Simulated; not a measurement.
**SiB4N: a trial structure relaxed**

Where does this trial cell of SiB4N go when cell and atoms are let free?

Computed with an electronic-structure code (DFT PBE, scalar-relativistic, plane waves, PAW, unless a step's input says otherwise).

## Step 1: The structure to begin with

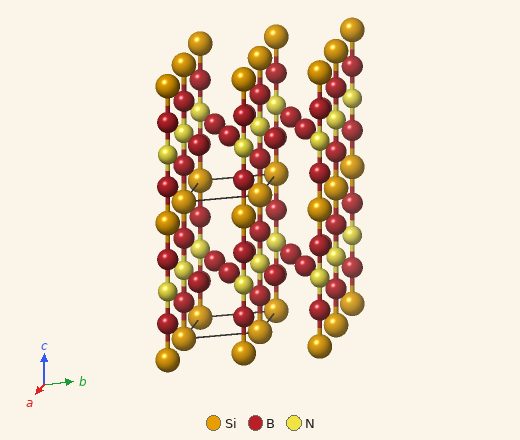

The starting structure, seen slightly off an axis (silicon amber, boron red, nitrogen yellow). 2×2×2 cells are drawn. Atoms on the faces are drawn again on the opposite ones.

Coordinates:

```cif
data_structure
_symmetry_space_group_name_H-M 'P6/mmm'
_symmetry_Int_Tables_number 191
_cell_length_a 3.3120
_cell_length_b 3.3120
_cell_length_c 5.8841
_cell_angle_alpha 90.000
_cell_angle_beta 90.000
_cell_angle_gamma 120.000
_cell_volume 55.90
loop_
_atom_site_label
_atom_site_type_symbol
_atom_site_symmetry_multiplicity
_atom_site_Wyckoff_symbol
_atom_site_fract_x
_atom_site_fract_y
_atom_site_fract_z
_atom_site_occupancy
Si1 Si 1 a 0.00000 0.00000 0.00000 1
B1 B 2 e 0.00000 0.00000 0.73452 1
B2 B 2 d 0.33333 0.66667 0.50000 1
N1 N 1 b 0.00000 0.00000 0.50000 1
```

The cell is invented: random cell by space group and Wyckoff sites (P6/mmm, No. 191). Lengths come from tabulated atomic sizes and are only a guess.

## Step 2: Probe: one point on a coarse mesh

Contents of input.yaml:

```yaml
crystal:
  lattice:
    - [3.31202384, 0.0, 0.0]
    - [-1.65601192, 2.86829678, 0.0]
    - [0.0, 0.0, 5.884095]
  atoms:
    - { symbol: Si, position: [0.0, 0.0, 0.0] }
    - { symbol: B, position: [0.0, 0.0, 0.73451518] }
    - { symbol: B, position: [0.0, 0.0, 0.26548482] }
    - { symbol: B, position: [0.33333333, 0.66666667, 0.5] }
    - { symbol: B, position: [0.66666667, 0.33333333, 0.5] }
    - { symbol: "N", position: [0.0, 0.0, 0.5] }
basis:
  ecutwfc: 420
kpoints:
  mp_grid: { grid: [6, 6, 4] }
hamiltonian:
  xc: pbe
scf:
  occupations: { method: gaussian, width: 0.1 }
  lower_state_search: "off"
output:
  forces: true
  stress: true
  eigenvalues: true
```

On the command line:

```console
dft run input.yaml --threads 1 --pin off --max-ram 2560MiB --backend cpu --events-out ev --progress --plain --runs-dir out
```

The program printed, shortened:

```text
Warning: RAYON_NUM_THREADS=1 ignored (pool sized by the plan → 1); use --threads N
[...]
Pseudopotentials: kind: paw
Pseudopotential: Si, paw, valence charge 4, recommended cutoff 420 eV (normal), Si.paw
Pseudopotential: B, paw, valence charge 3, recommended cutoff 420 eV (normal), B.paw
Pseudopotential: N, paw, valence charge 5, recommended cutoff 420 eV (normal), N.paw
Functional definition: PBE
[...]
Crystal: 6 atoms, lattice volume = 55.898 Å³
Basis set: ecut = 420 eV, 1111 PW (Γ), exchange–correlation on 48×48×80 points (8 copies of the dense FFT grid, shifted against one another)
Bands: 17, of which v1, the nominal top of the filled ones, is band 11 counted from 1 (10 counted from 0)
Symmetry: 24 space group operations
[...]
--- Forces (eV/Å), atoms counted from 1 ---
  atom   1  Si     0.00000000     0.00000000     0.00000000
  atom   2  B      0.00000000    -0.00000000    -9.58113178
  atom   3  B      0.00000000    -0.00000000     9.58113178
  atom   4  B      0.00000000     0.00000000     0.00000000
  atom   5  B      0.00000000    -0.00000000     0.00000000
  atom   6  N      0.00000000    -0.00000000     0.00000000
[...]
--- Stress (GPa, compression-positive) ---
       13.260020       0.000000       0.000000
       -0.000000      13.260020       0.000000
        0.000000       0.000000     122.733138
  P = ⅓ Tr σ = 49.7511 GPa (497.511 kbar)
--- Band table (eV; the first three rows and the last of 21) ---
  k-point 0: bands = ["-13.1432", "-4.3161", "-2.6640", "0.3414", "0.3414", "1.8559", "2.9614", "6.0054", "6.0054", "8.8332", "10.1525", "10.1525", "10.5949", "10.5949", "11.3724", "13.1723", "14.1594"]
[...]
```

Run time: 3.7 s. Hardware: 1 thread of Intel Xeon at 2.50GHz (Skylake/Cascade Lake), shared host; peak memory 0.34 GiB.

From the probe: pressure 49.8 GPa, largest force 9.58 eV/Å, gap on this mesh none (metal). A guess like this is first relaxed loosely on the coarse mesh.

## Step 3: Spin check on a coarse mesh

input.yaml: that of step 2 with these lines changed.

```diff
@@ -11,3 +11,3 @@
     - { symbol: B, position: [0.66666667, 0.33333333, 0.5] }
-    - { symbol: "N", position: [0.0, 0.0, 0.5] }
+    - { symbol: "N", position: [0.0, 0.0, 0.5], spin: 1.0 }
 basis:
@@ -25 +25,4 @@
   eigenvalues: true
+  populations: true
+magnetization:
+  spin_polarized: true
```

On the command line:

```console
dft run input.yaml --threads 1 --pin off --max-ram 2560MiB --backend cpu --events-out ev --progress --plain --runs-dir out
```

The program printed, shortened:

```text
[...]
SCF converged after 18 iterations
Magnetization: -0.0000 μB (10.5000 up, 10.5000 down)
Absolute magnetization: 0.0000 μB (∫|ρ↑−ρ↓|, with the PAW one-centre terms)
Spin contamination: 0.0000 ħ² per cell (⟨S²⟩ above its minimum at these occupations)
[...]
--- Löwdin populations: 6 sites ---
  site symbol       q [e]    m [muB]
     0     Si      3.4372    -0.0000
     1      B      3.2137     0.0000
     2      B      3.2137     0.0000
     3      B      2.9617    -0.0000
     4      B      2.9617    -0.0000
     5      N      5.0411     0.0000
  spilling = 0.008132 (of n_electrons = 21.000000)
```

Wall time 14 s (1 thread of Intel Xeon at 2.50GHz (Skylake/Cascade Lake), shared host); peak memory 0.35 GiB.

Site by site:

| atom | Löwdin electrons |
| --- | --- |
| Si1 | 3.44 |
| B2 | 3.21 |
| B3 | 3.21 |
| B4 | 2.96 |
| B5 | 2.96 |
| N6 | 5.04 |

The Löwdin counts miss 0.17 of the 21 electrons, which the atomic orbitals do not span, so they are no charges.

The same cell is solved with trial moments on N. The largest site moment that stays is 0.00 μB and the cell's total 0.00 μB. The workflow keeps spin only above 0.25 μB on a site, so the next run goes without spin.

(Part 1 of 3 ends here.)
